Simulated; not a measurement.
# GeH2Cl (SMILES [Cl][GeH2]): methods side by side

The species is GeH2Cl (4 atoms), meant as a doublet with charge 0. SMILES: `[Cl][GeH2]`. The coordinates come from a PBE0-D4/def2-TZVP relaxation.

Quantity: the vertical ionisation energy (to the singlet cation), in eV. The values are calculated.

| level | kind | program | value (eV) | less FCI/STO-3G | CPU time (all runs) |
| --- | --- | --- | --- | --- | --- |
| U-revPBE/STO-3G | GGA | unnamed code | 7.20 | +0.79 | 3.6 s |
| UPBE/STO-3G | GGA | unnamed code | 7.20 | +0.79 | 3.6 s |
| U-r2SCAN0/STO-3G | hybrid meta-GGA | unnamed code | 7.56 | +1.15 | 11 s |
| U-wB97X/STO-3G | range-separated hybrid | unnamed code | 7.54 | +1.13 | 20 s |
| UCAM-B3LYP/STO-3G | range-separated hybrid | unnamed code | 7.49 | +1.08 | 5.1 s |
| UHSE06/STO-3G | range-separated hybrid | unnamed code | 7.40 | +0.99 | 4.8 s |
| UMP2/STO-3G | perturbation theory | unnamed code | 6.63 | +0.22 | 0.53 s |
| FCI/STO-3G | exact in the basis | unnamed code | 6.41 | 0.00 | 9.8 s |

FCI/STO-3G is exact within its basis and frozen core, so for wave-function methods in that basis the difference is their error; functionals converge differently with the basis, so for them it is only a difference. All-electron rows without a relativistic Hamiltonian named are non-relativistic. The values span 6.41 to 7.56 eV. All rows use very small basis sets, so even the best lies far from the true value. In the correlated wave-function rows the outer d shell of Ge is correlated, in sets not made for it. Times are those of the runs behind each value, whatever else they computed, on shared processors: orders of magnitude only.

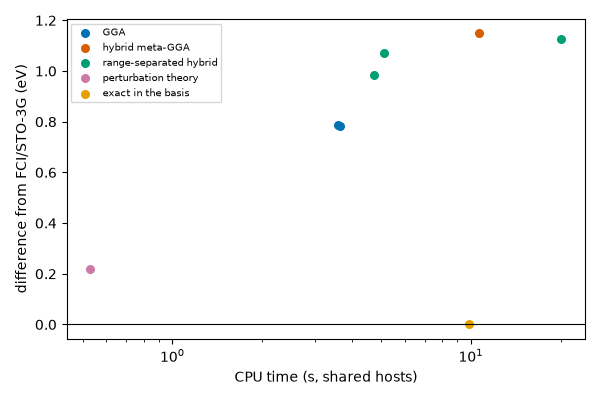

Difference from FCI/STO-3G against processor time, one point a level.

Hardware used for the timed run behind this: one thread of Arm Neoverse V1. The host was shared, and the program was a development build.
